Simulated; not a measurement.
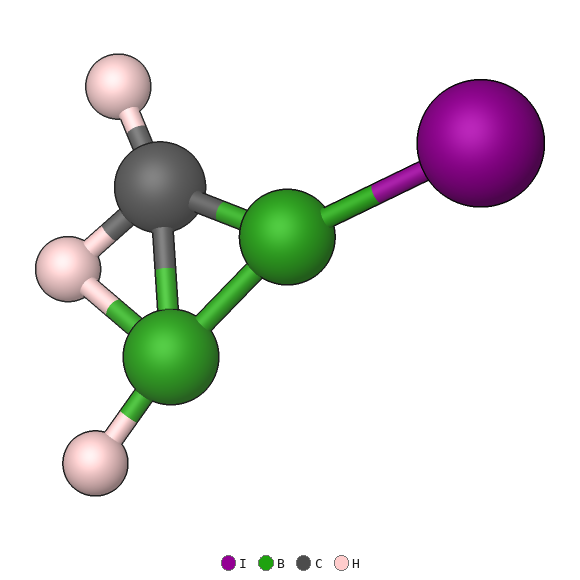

The picture shows the input geometry.

The calculation was set up as follows.

```yaml
crystal:
  periodic: [false, false, false]
  atoms:
    - {symbol: I, position_ang: [-2.340828, -1.789412, 0.500466]}
    - {symbol: B, position_ang: [-0.611956, -0.698530, 0.057179]}
    - {symbol: B, position_ang: [0.797348, -0.408347, -0.493785]}
    - {symbol: C, position_ang: [-0.123246, 0.658561, 0.266739]}
    - {symbol: H, position_ang: [1.879238, -0.384069, -0.980341]}
    - {symbol: H, position_ang: [-0.454083, 1.590590, 0.715738]}
    - {symbol: H, position_ang: [0.914726, 0.963207, -0.111595]}
basis:
  gaussian: {orbitals: def2-SVP}
hamiltonian: {xc: {name: BLYP}}
md: {timestep: 1 fs, n_steps: 30, ensemble: nvt_langevin, temperature: 700, initial_velocities: maxwell_boltzmann, friction: 0.01, seed: 689}
```

It was started with:

```sh
dft run in.yaml --threads 2 --pin off --events-out ev --progress --plain --max-ram 4352MiB
```

What the program printed (its end):

```
mean field -10532.48101769 eV, -387.0615382281 hartree, gradient 2.6e-5 eV, S^2 0.000000; 1 other end points of the search recorded, 0 dependent functions left out
the calculation of the forces begins
reference -10532.48132700 eV, -387.0615495949 hartree; 22, 22 occupied and 61, 61 virtual orbitals, 956 factors
md step    30: t =    30.00 fs  T =   327.0 K  F+E_penalty+E_count = -10532.48101769 eV  E_kin = 0.295862 eV  (29 SCF iters)
Total energy: -10532.48132700 eV, -387.0615495949 hartree
Atom 0 at    -2.379621    -1.805907     0.479423 Å, force     0.468614     0.567899     0.004112 eV/Å
Atom 1 at    -0.599994    -0.580484     0.117560 Å, force    -2.013395    -1.393181     0.365556 eV/Å
Atom 2 at     0.798768    -0.467197    -0.421509 Å, force     2.911389    -0.789478    -0.837544 eV/Å
Atom 3 at    -0.081799     0.772965     0.059559 Å, force    -0.149126     3.047860     0.335904 eV/Å
Atom 4 at     1.948430    -0.797365    -0.805137 Å, force    -0.933682     0.761815     0.221326 eV/Å
Atom 5 at    -0.547532     1.817292     0.311274 Å, force     0.973983    -1.397343    -0.474336 eV/Å
Atom 6 at     1.050550     1.069636    -0.288579 Å, force    -1.257784    -0.797573     0.384982 eV/Å
Dipole moment:     0.371160     0.539112    -0.068222 e Å
```

The calculation finished and met its thresholds.

Cost: the run behind this (7 atoms in its input) took 32 s on 2 threads of Arm Neoverse V2. The host was shared, so the time is rough. The program was a development build.
